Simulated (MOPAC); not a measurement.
# C2H9BSi (SMILES CB(C)[SiH3]) at PM6

Aim: the adiabatic ionisation energy of C2H9BSi at PM6, from 2 runs. 

The calculation is run with MOPAC 23.2.5.

5 further runs of the same task are left out: 5 set aside as unsound or not needed.

## Step 1: The molecule

The species is C2H9BSi (13 atoms), meant as a singlet with charge 0. SMILES: `CB(C)[SiH3]`. All atoms were displaced at random from a relaxed shape. The run starts from this shape.

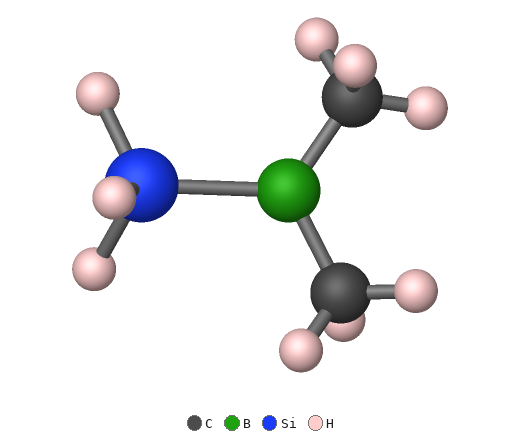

Viewed from a chosen angle; carbon dark grey, boron green, silicon blue, hydrogen pink.

## Step 2: A geometry optimisation at PM6

calc.mop

```
PM6 EF GNORM=0.02 SINGLET CYCLES=300 MULLIK DISP GRADIENTS AUX(PRECISION=6) THREADS=1
C2H9BSi

C     -0.025263 +1     1.478031 +1    -0.692511 +1
B      0.107573 +1     0.111629 +1     0.080539 +1
C      1.150475 +1     0.000809 +1     1.226150 +1
Si    -1.054763 +1    -1.439247 +1    -0.481997 +1
H     -0.393907 +1     1.407527 +1    -1.719671 +1
H     -0.828186 +1     2.052063 +1    -0.161247 +1
H      0.853195 +1     2.108394 +1    -0.659660 +1
H      0.812441 +1    -0.655217 +1     2.052436 +1
H      2.006364 +1    -0.544870 +1     0.775214 +1
H      1.526426 +1     0.923540 +1     1.609519 +1
H     -0.472482 +1    -2.037224 +1    -1.719130 +1
H     -1.194852 +1    -2.491680 +1     0.546202 +1
H     -2.452220 +1    -0.976001 +1    -0.847689 +1
```

The run is started by

```sh
$ mopac calc.mop
```

calc.out:

```text
MOPAC v23.2.5
PM6 CALCULATION RESULTS
[...]
 *  GNORM      - EXIT WHEN GRADIENT NORM DROPS BELOW 0.020
[...]
           Empirical Formula: C2 H9 B Si  =    13 atoms
      MOLECULAR POINT GROUP   :   C1
[...]
 CYCLE:     1 TIME:   0.008 TIME LEFT:  2.00D  GRAD.:    51.081 HEAT:  27.06214
[...]
 CYCLE:    72 TIME:   0.000 TIME LEFT:  2.00D  GRAD.:     0.028 HEAT:  25.32373
[...]
     SCF FIELD WAS ACHIEVED
[...]
                              SUM =         25.32373 KCAL/MOL = FINAL HEAT OF FORMATION
          TOTAL ENERGY            =       -494.23253 EV
          ELECTRONIC ENERGY       =      -1837.33789 EV
          CORE-CORE REPULSION     =       1343.10536 EV
          COSMO AREA              =        135.57 SQUARE ANGSTROMS
          COSMO VOLUME            =        128.00 CUBIC ANGSTROMS
          GRADIENT NORM           =          0.02830          =       0.00785 PER ATOM
          IONIZATION POTENTIAL    =          8.784178 EV
          HOMO LUMO ENERGIES (EV) =         -8.784 -0.096
          NO. OF FILLED LEVELS    =         12
          MOLECULAR WEIGHT        =         71.9886         POINT GROUP:  C1
[...]
                             CARTESIAN COORDINATES
   1    C       -0.023816209     1.504486558    -0.679656075
   2    B        0.105175007     0.132965511     0.068778309
   3    C        1.155373116    -0.006006592     1.224432336
   4   Si       -1.078769019    -1.466373530    -0.499830206
   5    H       -0.400248021     1.407575669    -1.698020981
   6    H       -0.739078053     2.105659350    -0.104870643
   7    H        0.926671085     2.039667317    -0.702080049
   8    H        0.806259254    -0.652412743     2.030415515
   9    H        2.048732437    -0.465406172     0.784009078
  10    H        1.438664980     0.960442487     1.642204926
  11    H       -0.481170233    -2.080968183    -1.725593803
  12    H       -1.164787192    -2.513665550     0.561922483
  13    H       -2.465592947    -1.008840240    -0.817806302
[...]
              NET ATOMIC CHARGES AND DIPOLE CONTRIBUTIONS
  ATOM NO.   TYPE          CHARGE      No. of ELECS.   s-Pop       p-Pop       d-Pop
    1          C          -0.600118        4.6001     1.09384     3.50627
    2          B           0.181355        2.8186     1.12142     1.69722
    3          C          -0.600935        4.6009     1.09411     3.50682
    4         Si           0.053995        3.9460     1.28605     2.20973     0.45022
    5          H           0.160523        0.8395     0.83948
    6          H           0.174289        0.8257     0.82571
    7          H           0.162402        0.8376     0.83760
    8          H           0.162773        0.8372     0.83723
    9          H           0.174272        0.8257     0.82573
   10          H           0.160036        0.8400     0.83996
   11          H          -0.007566        1.0076     1.00757
   12          H          -0.011609        1.0116     1.01161
[...]
 DIPOLE           X         Y         Z       TOTAL
 POINT-CHG.    -0.014    -0.045    -0.015     0.049
 HYBRID         0.482     0.663     0.260     0.860
 SUM            0.469     0.618     0.245     0.814
[...]
 * JOB ENDED NORMALLY *
[...]
```

It took 0.38 s on 1 thread of AMD EPYC 7R43 (Zen 3), shared host.

The path in brief:

```csv
step,energy from the first frame kept (eV),largest force (eV/Å)
0,0.0000,1.1744
3,-0.0610,0.5262
6,-0.0697,0.1651
9,-0.0732,0.0595
12,-0.0740,0.0354
15,-0.0745,0.0228
18,-0.0747,0.0118
21,-0.0748,0.0071
24,-0.0749,0.0114
27,-0.0749,0.0078
30,-0.0750,0.0070
33,-0.0750,0.0052
36,-0.0750,0.0043
39,-0.0750,0.0079
42,-0.0751,0.0119
45,-0.0752,0.0069
48,-0.0753,0.0061
51,-0.0753,0.0044
54,-0.0754,0.0057
57,-0.0754,0.0045
60,-0.0754,0.0019
63,-0.0754,0.0034
66,-0.0754,0.0007
69,-0.0754,0.0014
71,-0.0754,0.0007
```

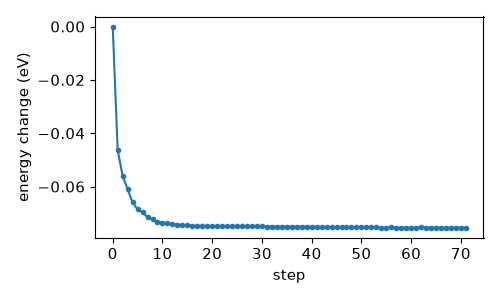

Energy along the run.

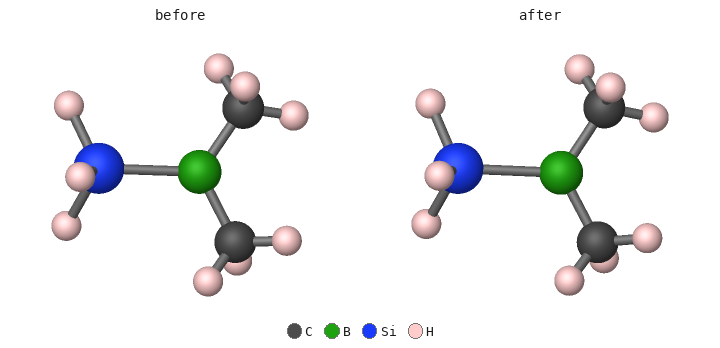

Before and after, at one scale.

After the run. Bond lengths: C1–B2 1.568 Å, B2–C3 1.568 Å, B2–Si4 2.070 Å, C1–H5 1.090 Å, C1–H6 1.097 Å, C1–H7 1.091 Å, C3–H8 1.091 Å, C3–H9 1.097 Å, C3–H10 1.090 Å, Si4–H11 1.496 Å, Si4–H12 1.494 Å, Si4–H13 1.495 Å. Some angles: C1–B2–C3 119.0°, C1–B2–Si4 119.9°, C3–B2–Si4 121.1°, B2–C1–H5 113.4°, B2–C1–H6 106.4°, B2–C1–H7 111.5°, B2–C3–H8 112.5°, B2–C3–H9 106.7°, B2–C3–H10 112.2°, B2–Si4–H11 108.3°.

## Step 3: The doublet cation: a structure relaxation at PM6

input.mop

```
PM6 CHARGE=1 UHF DOUBLET CYCLES=300 GNORM=0.05 DISP AUX(PRECISION=6) THREADS=1
PM6 optimise

C -0.023816 1 1.504487 1 -0.679656 1
B 0.105175 1 0.132966 1 0.068778 1
C 1.155373 1 -0.006007 1 1.224432 1
Si -1.078769 1 -1.466374 1 -0.499830 1
H -0.400248 1 1.407576 1 -1.698021 1
H -0.739078 1 2.105659 1 -0.104871 1
H 0.926671 1 2.039667 1 -0.702080 1
H 0.806259 1 -0.652413 1 2.030416 1
H 2.048732 1 -0.465406 1 0.784009 1
H 1.438665 1 0.960442 1 1.642205 1
H -0.481170 1 -2.080968 1 -1.725594 1
H -1.164787 1 -2.513666 1 0.561922 1
H -2.465593 1 -1.008840 1 -0.817806 1
```

The run is started by

```sh
$ mopac input.mop
```

input.out, shortened:

```text
MOPAC v23.2.5
PM6 CALCULATION RESULTS
[...]
 *  GNORM      - EXIT WHEN GRADIENT NORM DROPS BELOW 0.050
[...]
           Empirical Formula: C2 H9 B Si  =    13 atoms
      MOLECULAR POINT GROUP   :   C1
[...]
 CYCLE:     1 TIME:   0.008 TIME LEFT:  2.00D  GRAD.:   129.668 HEAT:  222.1573
[...]
 CYCLE:    99 TIME:   0.008 TIME LEFT:  2.00D  GRAD.:     0.045 HEAT:  205.8186
[...]
     SCF FIELD WAS ACHIEVED
[...]
                              SUM =        205.81859 KCAL/MOL = FINAL HEAT OF FORMATION
          TOTAL ENERGY            =       -486.40553 EV
          ELECTRONIC ENERGY       =      -1823.33556 EV
          CORE-CORE REPULSION     =       1336.93002 EV
          COSMO AREA              =        136.70 SQUARE ANGSTROMS
          COSMO VOLUME            =        129.41 CUBIC ANGSTROMS
          GRADIENT NORM           =          0.04477          =       0.01242 PER ATOM
          IONIZATION POTENTIAL    =         12.943700 EV
          ALPHA SOMO LUMO (EV)    =        -12.944 -4.798
          BETA  SOMO LUMO (EV)    =        -16.088 -6.726
          NO. OF ALPHA ELECTRONS  =         12
          NO. OF BETA  ELECTRONS  =         11
          MOLECULAR WEIGHT        =         71.9886         POINT GROUP:  C1
[...]
                             CARTESIAN COORDINATES
[...]
              NET ATOMIC CHARGES AND DIPOLE CONTRIBUTIONS
  ATOM NO.   TYPE          CHARGE      No. of ELECS.   s-Pop       p-Pop       d-Pop
    1          C          -0.667658        4.6677     1.10207     3.56559
    2          B           0.482876        2.5171     1.10371     1.41341
    3          C          -0.670884        4.6709     1.10254     3.56834
    4         Si           0.595856        3.4041     1.24581     1.73555     0.42278
    5          H           0.209329        0.7907     0.79067
    6          H           0.224391        0.7756     0.77561
    7          H           0.225015        0.7750     0.77498
    8          H           0.210921        0.7891     0.78908
    9          H           0.223874        0.7761     0.77613
   10          H           0.225228        0.7748     0.77477
   11          H          -0.018430        1.0184     1.01843
   12          H          -0.021508        1.0215     1.02151
[...]
                    (S**2)  =    0.751167
[...]
 * JOB ENDED NORMALLY *
[...]
```

Run time: 0.73 s. Hardware: 1 thread of AMD EPYC 7R43 (Zen 3), shared host.

Steps, from the record of the run:

```csv
step,energy from the first frame kept (eV),largest force (eV/Å)
0,0.0000,3.7569
4,-0.5526,1.3598
8,-0.6363,0.1545
12,-0.6814,0.2321
16,-0.7049,0.1018
20,-0.7065,0.0204
24,-0.7067,0.0123
28,-0.7068,0.0075
32,-0.7069,0.0099
36,-0.7069,0.0115
40,-0.7067,0.0359
44,-0.7072,0.0107
48,-0.7075,0.0242
52,-0.7077,0.0155
56,-0.7078,0.0186
60,-0.7079,0.0193
64,-0.7082,0.0063
68,-0.7081,0.0268
72,-0.7083,0.0370
76,-0.7084,0.0181
80,-0.7084,0.0052
84,-0.7085,0.0059
88,-0.7085,0.0022
92,-0.7085,0.0046
96,-0.7085,0.0012
98,-0.7085,0.0009
```

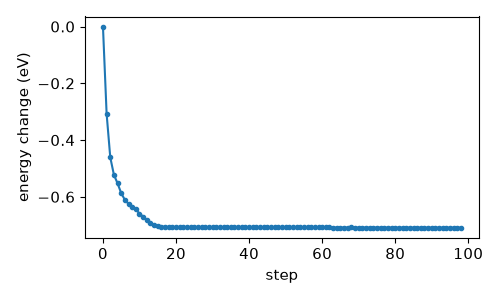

Energy along the run.

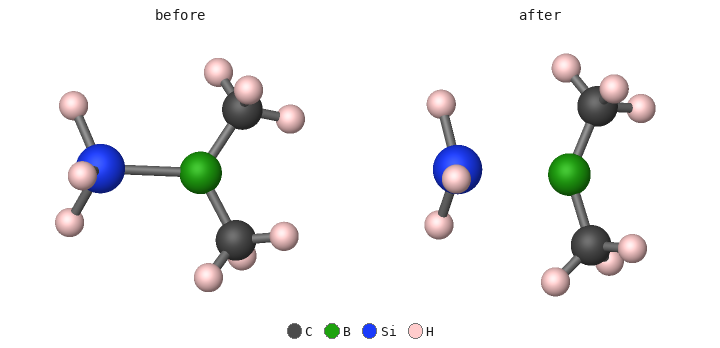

Before and after, at one scale.

After the run. Bond lengths: C1–B2 1.525 Å, B2–C3 1.525 Å, B2–Si4 2.311 Å, C1–H5 1.098 Å, C1–H6 1.106 Å, C1–H7 1.107 Å, C3–H8 1.098 Å, C3–H9 1.105 Å, C3–H10 1.107 Å, Si4–H11 1.476 Å, Si4–H12 1.474 Å, Si4–H13 1.475 Å. Some angles: C1–B2–C3 140.7°, C1–B2–Si4 109.2°, C3–B2–Si4 110.1°, B2–C1–H5 118.5°, B2–C1–H6 109.2°, B2–C1–H7 108.7°, B2–C3–H8 118.0°, B2–C3–H9 109.8°, B2–C3–H10 108.7°, B2–Si4–H11 94.9°.

## Step 4: What came out

At PM6:

| quantity | value |
| --- | --- |
| run 1, PM6: total energy at the end | -18.16271 Eh |
| run 1, PM6: dipole moment | 0.81 D |
| run 1, PM6: HOMO energy | -8.78 eV |
| run 1, PM6: LUMO energy | -0.10 eV |
| run 1, PM6: HOMO–LUMO gap | 8.69 eV |
| run 1, PM6: heat of formation | 25.3 kcal/mol |
| doublet cation: total energy at the end | -17.87507 Eh |
| doublet cation: HOMO energy (over α and β) | -12.94 eV |
| doublet cation: LUMO energy (over α and β) | -6.73 eV |
| doublet cation: heat of formation | 205.8 kcal/mol |
| doublet cation: ⟨S²⟩ | 0.751 |
| adiabatic ionisation energy (to the doublet cation, no zero-point term) | 7.827 eV |

The adiabatic ionisation energy (to the doublet cation, no zero-point term) is 7.83 eV (755 kJ/mol). The optimisation (run 1, PM6) took 71 steps and changed the energy by -0.075 eV. The optimisation (doublet cation) took 98 steps and changed the energy by -0.709 eV.
